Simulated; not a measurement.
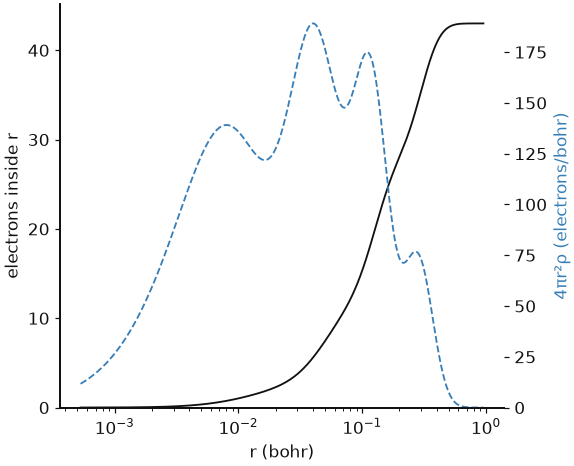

System: the Am⁵²⁺ ion, configuration [Kr] 4d7 (high spin). Method: scalar-relativistic Kohn-Sham, Slater X-alpha with alpha = 0.994, spin-polarised, spherical densities, point nucleus; computed with the in-house radial solver.

```
Z 95
configuration [Kr] 4d7
relativity scalar-relativistic
functional xalpha 0.994
spin polarised
nucleus point
c 137.035999084
```

The plot shows the number of electrons inside radius r (solid) and the radial density 4πr²ρ (dashed).

Q: What does the plot show?

Answer: The count levels off at 43 electrons. Half of them lie within 0.137 bohr, 90 % within 0.350 bohr and 99 % within 0.499 bohr. The radial density has minima at 0.0163, 0.0714 and 0.215 bohr, where the count stands at 1.8, 10.8 and 29.2; these part the shells that the density resolves.

Cost: the run behind this took 0.21 s (wall time) on one thread (processor not recorded).
